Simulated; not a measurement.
# Run report: GaN, geometry relaxation (part 1 of 2)

- system: GaN (F-43m, 2 atoms in the cell)
- method: DFT, PBE, PAW with the program's default frozen-core files, scalar-relativistic, no spin polarisation

The structure was built on a prototype by a generator; it need not be a known phase. It belongs to a series of runs on one base structure; here: bulk cell relaxed. Figures and captions count atoms from 1; the log counts them from 0 in places.

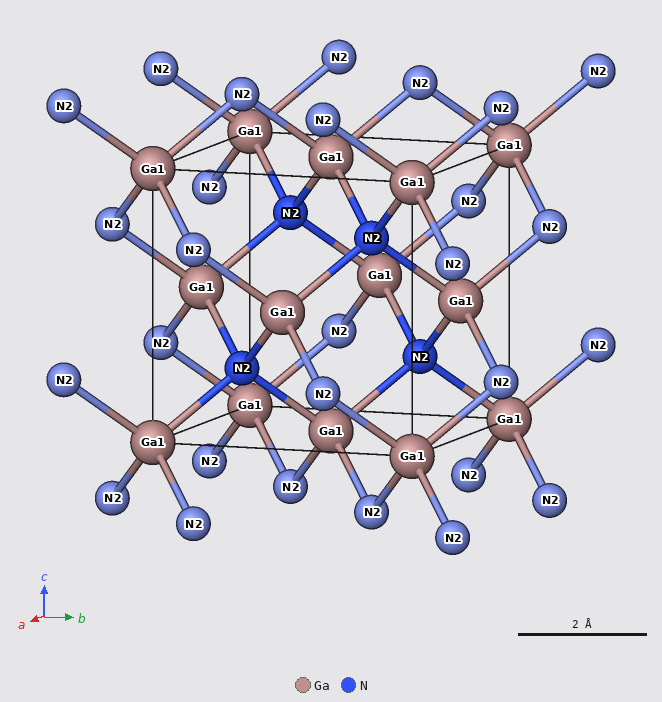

Fig. 1: The input geometry (ball-and-stick view of the cell 4 times as large as that of the calculation, set on its symmetry axes, seen slightly off an axis; neighbours outside the cell are drawn fainter; atoms are numbered from 1 in the order of the input). Near neighbours in the crystal (not all of them lie inside the picture): Ga has 4 N at 1.88 Å; N has 4 Ga at 1.88 Å.

Input
```yaml
crystal:
  lattice:
    - [0.0, 2.1670925389, 2.1670925389]
    - [2.1670925389, 0.0, 2.1670925389]
    - [2.1670925389, 2.1670925389, 0.0]
  atoms:
    - { symbol: Ga, position: [0.0, 0.0, 0.0] }
    - { symbol: "N", position: [0.25, 0.25, 0.25] }
kpoints:
  mp_grid: { grid: [13, 13, 13] }
scf:
  occupations: { method: fermi_dirac, width: 0.02 }
hamiltonian:
  xc: pbe
  pseudopotentials: { kind: paw }
output:
  forces: true
  stress: true
  write_density: true
  write_potential: true
  elf: true
  volumetric_format: npy
relax:
  f_tol: 0.005
  max_steps: 40
  cell: {}
```

Hardware: 3 threads of Intel Xeon (Sapphire Rapids), 64 GiB of memory available, shared host.

Command:
```bash
dft run input.yaml --threads 3 --pin off --max-ram 8192MiB --backend cpu --events-out ev --progress --plain --runs-dir out
```

Log
```
Engine: dft, x86_64-unknown-linux-gnu
Pseudopotentials: kind: paw
Pseudopotential: Ga, paw, valence charge 13, recommended cutoff 420 eV (normal), Ga.paw
Pseudopotential: N, paw, valence charge 5, recommended cutoff 420 eV (normal), N.paw
Functional definition: PBE
  parameter kappa = 0.804
  parameter beta = 0.06672455060314922
  exchange = pbe_x(kappa = kappa, mu = beta*pi^2/3)
  correlation = pbe_c(beta = beta)
Crystal: 2 atoms, lattice volume = 20.355 Å³
Basis set: ecut = 420 eV, 411 PW (Γ), exchange–correlation on 48×48×48 points (8 copies of the dense FFT grid, shifted against one another)
Bands: 13, of which v1, the nominal top of the filled ones, is band 9 counted from 1 (8 counted from 0)
Symmetry: 24 space group operations
Space group: F-43m (ITA 216), of the structure as read, at distance tolerance 2.7e-5 Å
k-points: 84 of 2197 (time reversal used)
Non-local potential: Ga, projectors of the file, l = 0: 2, l = 1: 2, l = 2: 3, l = 3: 1
Non-local potential: N, projectors of the file, l = 0: 2, l = 1: 2, l = 2: 1
PAW form: soft (Blöchl's): semilocal exchange-correlation on the pseudo side does not see the compensation charge
PAW one-centre angular grid: Ga, 590 points (default); XC on 64 Gauss nodes
PAW one-centre angular grid: N, 110 points (default); XC on 64 Gauss nodes
Initial density: superposition of atomic densities (neutral atoms: chi_scale 0, normalization atom), corrected by the library's trained network
Initial wavefunctions: pseudopotential atomic-orbital guess
Functional: x = pbe(κ = 0.804, μ = 0.2195149727645171), c = pbe(β = 0.06672455060314922)
SCF iter   1: F=—  HF=-4167.610071 eV  |F-HF|=—  |Δ(HF+E_count)|=         —  Δρ=1.05e-3  dr2=1.27e-4  ethr=1.77e-3  ⟨swp⟩=5.2  Hψ=5995  notcnv=0
preconditioner: auto → none  [insulator: Δε(μ)=2.467 eV  Ē_g=19.709 eV  σ=0.020 eV  W_gap=1.00  n_scr=8 (ndim 8)  ℏωp=34.9 eV  f_vac=0.000  D(μ)=0.00/eV (n_scr^D=0)  ε∞_Penn≈4.1]
SCF iter   2: F=—  HF=-4167.610316 eV  |F-HF|=—  |Δ(HF+E_count)|=   2.45e-4  Δρ=4.57e-4  dr2=2.09e-5  ethr=7.06e-7  ⟨swp⟩=2.1  Hψ=2593  notcnv=0
SCF iter   3: F=—  HF=-4167.610367 eV  |F-HF|=—  |Δ(HF+E_count)|=   5.08e-5  Δρ=1.72e-4  dr2=3.48e-6  ethr=1.16e-7  ⟨swp⟩=2.0  Hψ=1806  notcnv=0
iter 4 did not close the SCF: its close was put off for the readings that it lacked (scf_convergence_deferred on its scf_iter line)
SCF iter   4: F=-4167.610375 eV  HF=-4167.610375 eV  |F-HF|=2.06e-7  |Δ(HF+E_count)|=   7.88e-6  Δρ=3.14e-5  dr2=9.55e-8  ethr=1.93e-8  ⟨swp⟩=2.0  Hψ=1848  notcnv=0
iter 5 did not close the SCF: its close was put off for the readings that it lacked (scf_convergence_deferred on its scf_iter line)
SCF iter   5: F=-4167.610375 eV  HF=-4167.610375 eV  |F-HF|=9.90e-9  |Δ(HF+E_count)|=   2.45e-7  Δρ=9.79e-6  dr2=7.51e-9  ethr=5.31e-10  ⟨swp⟩=2.0  Hψ=1822  notcnv=0
SCF iter   6: F=-4167.610375 eV  HF=-4167.610375 eV  |F-HF|=7.37e-11  |Δ(HF+E_count)|=   1.12e-8  Δρ=5.73e-7  dr2=1.57e-11  ethr=4.17e-11  ⟨swp⟩=4.3  Hψ=5516  notcnv=0
SCF 1 converged in 6 iterations: F = -4167.610375 eV  dr2 = 1.57e-11
  greatest PAW one-centre occupation: 0.995 electrons in one spin orbital (limit 2), on the Ga atom at site 0 (counted from 0), in its partial waves of l = 2
relax step   1: F+E_penalty+E_count = -4167.61037517 eV  Δ(F+E_penalty+E_count) = +0.000e0 eV  max|allowed force component| = 1.758e-16 eV/Å  Δτ_max = 0.0000 Å  P = +34.224 GPa  Ω = 20.355 Å³  (6 SCF iters, accepted)
Crystal: 2 atoms, lattice volume = 21.985 Å³
Initial density: handed on by an earlier stage of this run
Initial wavefunctions: those handed on with the density
iter 1 solved again at ethr=3.89e-4 eV; its pass at ethr=3.10e-3 eV (dr2=7.01e-2 eV) is discarded
SCF iter   1: F=—  HF=-4167.857203 eV  |F-HF|=—  |Δ(HF+E_count)|=         —  Δρ=1.70e-2  dr2=7.06e-2  ethr=3.89e-4  ⟨swp⟩=1.0  Hψ=7769  notcnv=0
preconditioner: auto → none  [insulator: Δε(μ)=1.861 eV  Ē_g=19.066 eV  σ=0.020 eV  W_gap=1.00  n_scr=8 (ndim 8)  ℏωp=33.6 eV  f_vac=0.006  D(μ)=0.00/eV (n_scr^D=0)  ε∞_Penn≈4.1]
SCF iter   2: F=—  HF=-4167.840732 eV  |F-HF|=—  |Δ(HF+E_count)|=   1.65e-2  Δρ=5.88e-3  dr2=9.48e-3  ethr=3.89e-4  ⟨swp⟩=2.1  Hψ=1537  notcnv=0
SCF iter   3: F=—  HF=-4167.838792 eV  |F-HF|=—  |Δ(HF+E_count)|=   1.94e-3  Δρ=7.47e-4  dr2=6.57e-5  ethr=5.27e-5  ⟨swp⟩=2.1  Hψ=1653  notcnv=0
SCF iter   4: F=—  HF=-4167.838837 eV  |F-HF|=—  |Δ(HF+E_count)|=   4.54e-5  Δρ=2.83e-4  dr2=1.06e-5  ethr=3.65e-7  ⟨swp⟩=2.1  Hψ=1798  notcnv=0
SCF iter   5: F=—  HF=-4167.838828 eV  |F-HF|=—  |Δ(HF+E_count)|=   9.52e-6  Δρ=4.57e-5  dr2=2.49e-7  ethr=5.90e-8  ⟨swp⟩=2.0  Hψ=1848  notcnv=0
SCF iter   6: F=-4167.838828 eV  HF=-4167.838828 eV  |F-HF|=1.16e-9  |Δ(HF+E_count)|=   1.12e-8  Δρ=7.45e-6  dr2=6.43e-9  ethr=1.11e-9  ⟨swp⟩=8.2  Hψ=6665  notcnv=0
SCF 2 converged in 6 iterations: F = -4167.838828 eV  dr2 = 6.43e-9
relax step   2: F+E_penalty+E_count = -4167.83882752 eV  Δ(F+E_penalty+E_count) = -2.285e-1 eV  max|allowed force component| = 5.435e-17 eV/Å  Δτ_max = 0.0000 Å  P = +13.049 GPa  Ω = 21.985 Å³  energy of the carried Pulay correction = -5.616e-3 eV  (6 SCF iters, dr2 threshold 2.00e-7 eV, accepted)
Crystal: 2 atoms, lattice volume = 23.126 Å³
Basis set: ecut = 420 eV, 459 PW (Γ), exchange–correlation on 48×48×48 points (8 copies of the dense FFT grid, shifted against one another)
iter 1 solved again at ethr=1.49e-4 eV; its pass at ethr=3.10e-3 eV (dr2=2.69e-2 eV) is discarded
SCF iter   1: F=—  HF=-4167.894675 eV  |F-HF|=—  |Δ(HF+E_count)|=         —  Δρ=1.02e-2  dr2=2.72e-2  ethr=1.49e-4  ⟨swp⟩=1.1  Hψ=8029  notcnv=0
preconditioner: auto → none  [insulator: Δε(μ)=1.577 eV  Ē_g=18.666 eV  σ=0.020 eV  W_gap=1.00  n_scr=8 (ndim 8)  ℏωp=32.8 eV  f_vac=0.005  D(μ)=0.00/eV (n_scr^D=0)  ε∞_Penn≈4.1]
SCF iter   2: F=—  HF=-4167.888412 eV  |F-HF|=—  |Δ(HF+E_count)|=   6.26e-3  Δρ=3.57e-3  dr2=3.75e-3  ethr=1.49e-4  ⟨swp⟩=2.1  Hψ=1535  notcnv=0
SCF iter   3: F=—  HF=-4167.887671 eV  |F-HF|=—  |Δ(HF+E_count)|=   7.41e-4  Δρ=5.97e-4  dr2=4.55e-5  ethr=2.08e-5  ⟨swp⟩=2.8  Hψ=2172  notcnv=0
SCF iter   4: F=—  HF=-4167.887658 eV  |F-HF|=—  |Δ(HF+E_count)|=   1.26e-5  Δρ=2.92e-4  dr2=1.12e-5  ethr=2.53e-7  ⟨swp⟩=2.1  Hψ=1897  notcnv=0
SCF iter   5: F=—  HF=-4167.887655 eV  |F-HF|=—  |Δ(HF+E_count)|=   3.53e-6  Δρ=1.03e-4  dr2=1.46e-6  ethr=6.23e-8  ⟨swp⟩=2.1  Hψ=1620  notcnv=0
SCF iter   6: F=-4167.887654 eV  HF=-4167.887654 eV  |F-HF|=1.35e-7  |Δ(HF+E_count)|=   3.85e-7  Δρ=2.01e-5  dr2=5.11e-8  ethr=1.11e-9  ⟨swp⟩=8.9  Hψ=8400  notcnv=0
SCF 3 converged in 6 iterations: F = -4167.887654 eV  dr2 = 5.11e-8
  Residual-converged pass: ⟨swp⟩=1.0  Hψ=1431  notcnv=0  max |occ|·‖R‖ = 6.9e-9 eV (tolerance 1.0e-8 eV)  dr2=5.11e-8  dr2_onsite=1.71e-7  max |Δocc| = 0.0e0
relax step   3: F+E_penalty+E_count = -4167.88765417 eV  Δ(F+E_penalty+E_count) = -4.883e-2 eV  max|allowed force component| = 4.163e-17 eV/Å  Δτ_max = 0.0000 Å  P = +2.141 GPa  Ω = 23.126 Å³  energy of the carried Pulay correction = -9.296e-3 eV  (6 SCF iters, dr2 threshold 2.00e-7 eV, accepted)
Crystal: 2 atoms, lattice volume = 23.364 Å³
iter 1 solved again at ethr=5.81e-6 eV; its pass at ethr=3.10e-3 eV (dr2=1.05e-3 eV) is discarded
SCF iter   1: F=—  HF=-4167.888880 eV  |F-HF|=—  |Δ(HF+E_count)|=         —  Δρ=1.98e-3  dr2=1.03e-3  ethr=5.81e-6  ⟨swp⟩=2.0  Hψ=7824  notcnv=0
preconditioner: auto → none  [insulator: Δε(μ)=1.568 eV  Ē_g=18.596 eV  σ=0.020 eV  W_gap=1.00  n_scr=8 (ndim 8)  ℏωp=32.6 eV  f_vac=0.002  D(μ)=0.00/eV (n_scr^D=0)  ε∞_Penn≈4.1]
SCF iter   2: F=—  HF=-4167.888648 eV  |F-HF|=—  |Δ(HF+E_count)|=   2.31e-4  Δρ=7.08e-4  dr2=1.51e-4  ethr=5.71e-6  ⟨swp⟩=2.0  Hψ=1601  notcnv=0
SCF iter   3: F=—  HF=-4167.888624 eV  |F-HF|=—  |Δ(HF+E_count)|=   2.46e-5  Δρ=1.52e-4  dr2=2.73e-6  ethr=8.39e-7  ⟨swp⟩=2.2  Hψ=1673  notcnv=0
SCF iter   4: F=—  HF=-4167.888622 eV  |F-HF|=—  |Δ(HF+E_count)|=   1.72e-6  Δρ=6.25e-5  dr2=4.32e-7  ethr=1.52e-8  ⟨swp⟩=2.6  Hψ=1941  notcnv=0
iter 5 did not close the SCF: its close was put off for the readings that it lacked (scf_convergence_deferred on its scf_iter line)
SCF iter   5: F=-4167.888622 eV  HF=-4167.888622 eV  |F-HF|=1.84e-9  |Δ(HF+E_count)|=   2.34e-7  Δρ=7.37e-6  dr2=1.27e-8  ethr=2.40e-9  ⟨swp⟩=2.5  Hψ=1932  notcnv=0
SCF iter   6: F=-4167.888622 eV  HF=-4167.888622 eV  |F-HF|=2.46e-10  |Δ(HF+E_count)|=   7.16e-9  Δρ=1.00e-6  dr2=1.57e-10  ethr=7.07e-11  ⟨swp⟩=5.7  Hψ=6389  notcnv=0
SCF 4 converged in 6 iterations: F = -4167.888622 eV  dr2 = 1.57e-10
relax step   4: F+E_penalty+E_count = -4167.88862234 eV  Δ(F+E_penalty+E_count) = -9.682e-4 eV  max|allowed force component| = 9.252e-17 eV/Å  Δτ_max = 0.0000 Å  P = +0.180 GPa  Ω = 23.364 Å³  energy of the carried Pulay correction = -1.004e-2 eV  (6 SCF iters, dr2 threshold 2.00e-7 eV, accepted)
Crystal: 2 atoms, lattice volume = 23.386 Å³
iter 1 solved again at ethr=4.86e-8 eV; its pass at ethr=3.10e-3 eV (dr2=8.75e-6 eV) is discarded
SCF iter   1: F=—  HF=-4167.888566 eV  |F-HF|=—  |Δ(HF+E_count)|=         —  Δρ=1.81e-4  dr2=8.65e-6  ethr=4.86e-8  ⟨swp⟩=2.0  Hψ=7388  notcnv=0
preconditioner: auto → none  [insulator: Δε(μ)=1.575 eV  Ē_g=18.592 eV  σ=0.020 eV  W_gap=1.00  n_scr=8 (ndim 8)  ℏωp=32.6 eV  f_vac=0.001  D(μ)=0.00/eV (n_scr^D=0)  ε∞_Penn≈4.1]
SCF iter   2: F=—  HF=-4167.888566 eV  |F-HF|=—  |Δ(HF+E_count)|=   4.71e-7  Δρ=6.52e-5  dr2=1.28e-6  ethr=4.81e-8  ⟨swp⟩=1.9  Hψ=1533  notcnv=0
iter 3 did not close the SCF: its close was put off for the readings that it lacked (scf_convergence_deferred on its scf_iter line)
SCF iter   3: F=-4167.888566 eV  HF=-4167.888566 eV  |F-HF|=3.88e-8  |Δ(HF+E_count)|=   2.11e-7  Δρ=1.38e-5  dr2=2.18e-8  ethr=7.09e-9  ⟨swp⟩=2.2  Hψ=1702  notcnv=0
iter 4 did not close the SCF: its close was put off for the readings that it lacked (scf_convergence_deferred on its scf_iter line)
SCF iter   4: F=-4167.888566 eV  HF=-4167.888566 eV  |F-HF|=9.40e-10  |Δ(HF+E_count)|=   1.25e-8  Δρ=5.83e-6  dr2=3.72e-9  ethr=1.21e-10  ⟨swp⟩=2.5  Hψ=1895  notcnv=0
iter 5 did not close the SCF: its close was put off for the readings that it lacked (scf_convergence_deferred on its scf_iter line)
SCF iter   5: F=-4167.888566 eV  HF=-4167.888566 eV  |F-HF|=1.91e-11  |Δ(HF+E_count)|=   1.86e-9  Δρ=7.60e-7  dr2=1.53e-10  ethr=2.07e-11  ⟨swp⟩=2.2  Hψ=1762  notcnv=0
SCF iter   6: F=-4167.888566 eV  HF=-4167.888566 eV  |F-HF|=9.09e-13  |Δ(HF+E_count)|=  6.09e-11  Δρ=1.23e-7  dr2=2.81e-12  ethr=1.00e-12  ⟨swp⟩=4.8  Hψ=5608  notcnv=0
SCF 5 converged in 6 iterations: F = -4167.888566 eV  dr2 = 2.81e-12
relax step   5: F+E_penalty+E_count = -4167.88856621 eV  Δ(F+E_penalty+E_count) = +5.613e-5 eV  max|allowed force component| = 6.708e-17 eV/Å  Δτ_max = 0.0000 Å  P = +0.003 GPa  Ω = 23.386 Å³  energy of the carried Pulay correction = -1.011e-2 eV  (6 SCF iters, accepted)
Initial wavefunctions: pseudopotential atomic-orbital guess (no wavefunctions were taken with the density)
iter 1 solved again at ethr=5.29e-7 eV; its pass at ethr=3.10e-3 eV (dr2=9.52e-5 eV) is discarded
SCF iter   1: F=—  HF=-4167.902435 eV  |F-HF|=—  |Δ(HF+E_count)|=         —  Δρ=2.10e-3  dr2=8.13e-5  ethr=5.29e-7  ⟨swp⟩=2.2  Hψ=8379  notcnv=0
preconditioner: auto → none  [insulator: Δε(μ)=1.583 eV  Ē_g=18.593 eV  σ=0.020 eV  W_gap=1.00  n_scr=8 (ndim 8)  ℏωp=32.6 eV  f_vac=0.001  D(μ)=0.00/eV (n_scr^D=0)  ε∞_Penn≈4.1]
SCF iter   2: F=—  HF=-4167.906346 eV  |F-HF|=—  |Δ(HF+E_count)|=   3.91e-3  Δρ=1.02e-3  dr2=1.26e-5  ethr=4.51e-7  ⟨swp⟩=2.0  Hψ=1343  notcnv=0
SCF iter   3: F=—  HF=-4167.907622 eV  |F-HF|=—  |Δ(HF+E_count)|=   1.28e-3  Δρ=1.61e-4  dr2=3.72e-7  ethr=6.98e-8  ⟨swp⟩=2.0  Hψ=1602  notcnv=0
SCF iter   4: F=—  HF=-4167.907650 eV  |F-HF|=—  |Δ(HF+E_count)|=   2.82e-5  Δρ=3.15e-5  dr2=1.11e-7  ethr=2.07e-9  ⟨swp⟩=2.0  Hψ=1848  notcnv=0
SCF iter   5: F=—  HF=-4167.907650 eV  |F-HF|=—  |Δ(HF+E_count)|=   1.05e-7  Δρ=4.33e-6  dr2=1.33e-9  ethr=6.18e-10  ⟨swp⟩=2.0  Hψ=1796  notcnv=0
SCF iter   6: F=—  HF=-4167.907650 eV  |F-HF|=—  |Δ(HF+E_count)|=   6.28e-9  Δρ=4.92e-7  dr2=2.81e-11  ethr=7.39e-12  ⟨swp⟩=2.0  Hψ=1781  notcnv=0
SCF iter   7: F=-4167.907650 eV  HF=-4167.907650 eV  |F-HF|=1.82e-12  |Δ(HF+E_count)|=  4.37e-11  Δρ=7.32e-8  dr2=5.50e-13  ethr=1.00e-12  ⟨swp⟩=5.0  Hψ=4413  notcnv=0
SCF 6 converged in 7 iterations: F = -4167.907650 eV  dr2 = 5.50e-13
relax step   6: F+E_penalty+E_count = -4167.90764965 eV  Δ(F+E_penalty+E_count) = -1.908e-2 eV  max|allowed force component| = 6.245e-17 eV/Å  Δτ_max = 0.0000 Å  P = +1.042 GPa  Ω = 23.386 Å³  stress off target by 1.04e0 GPa  SCF on the basis re-selected at this cell (its energy is not comparable with the rows above)  (7 SCF iters)
basis re-selected at this cell: Δ(F+E_penalty+E_count) = -1.908e-2 eV, ΔP = +1.039 GPa vs the last step (what re-selecting the basis moved, of the pressure what is left beyond the Pulay correction that the steps carried, after the strain that the cell walked since its last selection, with what the two solves' SCF thresholds leave and, on support functions, any second-order correction that the steps lacked; it is no measure of the basis error at this ecutwfc). This SCF's stress stands 1.04e0 GPa from its target on what of the cell is left free (relax.cell.stress_tol is 5.00e-2 GPa) and its largest allowed force component is 6.25e-17 eV/Å (relax.f_tol is 5.00e-3 eV/Å): not within both, so this SCF does not close the relaxation
Crystal: 2 atoms, lattice volume = 23.517 Å³
iter 1 solved again at ethr=1.63e-6 eV; its pass at ethr=3.10e-3 eV (dr2=2.94e-4 eV) is discarded
SCF iter   1: F=—  HF=-4167.907760 eV  |F-HF|=—  |Δ(HF+E_count)|=         —  Δρ=1.05e-3  dr2=2.91e-4  ethr=1.63e-6  ⟨swp⟩=1.9  Hψ=6259  notcnv=0
preconditioner: auto → none  [insulator: Δε(μ)=1.536 eV  Ē_g=18.548 eV  σ=0.020 eV  W_gap=1.00  n_scr=8 (ndim 8)  ℏωp=32.5 eV  f_vac=0.002  D(μ)=0.00/eV (n_scr^D=0)  ε∞_Penn≈4.1]
SCF iter   2: F=—  HF=-4167.907694 eV  |F-HF|=—  |Δ(HF+E_count)|=   6.59e-5  Δρ=3.67e-4  dr2=4.13e-5  ethr=1.62e-6  ⟨swp⟩=1.7  Hψ=1320  notcnv=0
SCF iter   3: F=—  HF=-4167.907689 eV  |F-HF|=—  |Δ(HF+E_count)|=   4.57e-6  Δρ=8.16e-5  dr2=8.19e-7  ethr=2.30e-7  ⟨swp⟩=2.4  Hψ=1532  notcnv=0
iter 4 did not close the SCF: its close was put off for the readings that it lacked (scf_convergence_deferred on its scf_iter line)
SCF iter   4: F=-4167.907689 eV  HF=-4167.907689 eV  |F-HF|=4.38e-8  |Δ(HF+E_count)|=   5.71e-7  Δρ=3.07e-5  dr2=1.12e-7  ethr=4.55e-9  ⟨swp⟩=2.0  Hψ=1774  notcnv=0
iter 5 did not close the SCF: its close was put off for the readings that it lacked (scf_convergence_deferred on its scf_iter line)
SCF iter   5: F=-4167.907689 eV  HF=-4167.907689 eV  |F-HF|=2.95e-10  |Δ(HF+E_count)|=   6.41e-8  Δρ=3.49e-6  dr2=1.93e-9  ethr=6.22e-10  ⟨swp⟩=2.8  Hψ=1866  notcnv=0
SCF iter   6: F=-4167.907689 eV  HF=-4167.907689 eV  |F-HF|=2.73e-11  |Δ(HF+E_count)|=   1.57e-9  Δρ=3.31e-7  dr2=1.41e-11  ethr=1.07e-11  ⟨swp⟩=4.0  Hψ=5460  notcnv=0
SCF 7 converged in 6 iterations: F = -4167.907689 eV  dr2 = 1.41e-11
relax step   7: F+E_penalty+E_count = -4167.90768895 eV  Δ(F+E_penalty+E_count) = -3.931e-5 eV  max|allowed force component| = 5.320e-17 eV/Å  Δτ_max = 0.0000 Å  P = +0.067 GPa  Ω = 23.517 Å³  energy of the carried Pulay correction = -4.101e-4 eV  (6 SCF iters, dr2 threshold 2.00e-7 eV, accepted)
Crystal: 2 atoms, lattice volume = 23.526 Å³
iter 1 solved again at ethr=7.66e-9 eV; its pass at ethr=3.10e-3 eV (dr2=1.38e-6 eV) is discarded
```
